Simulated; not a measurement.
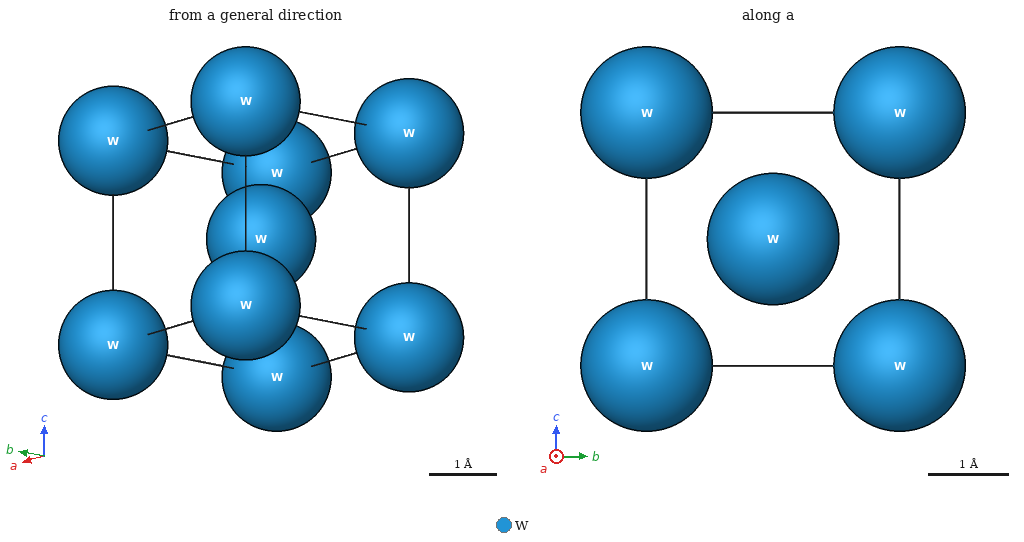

The image is a spheres-only drawing of a crystal, viewed from a general direction and along the a axis. The edges of the conventional unit cell are marked.

How many atoms are there in one cell?

2 (tungsten), counting shared atoms by their share.

Give the crystal system and centring.

Body-centred cubic.

Name the space group.

Im-3m (No. 229), with W on 2a.

To which structure type does it belong?

Body-centred cubic (W type).

The structure comes from the standard structure of this element. Earlier steps of the study may have refined or changed the cell and positions. A calculation with the program used it as input.

Run time: a run of the PBE single point with spin-orbit coupling behind this took 14 s of wall time on 2 threads of Arm Neoverse V1, with a peak memory of 0.66 GiB. The host was shared, so the time is rough. The program was a development build.
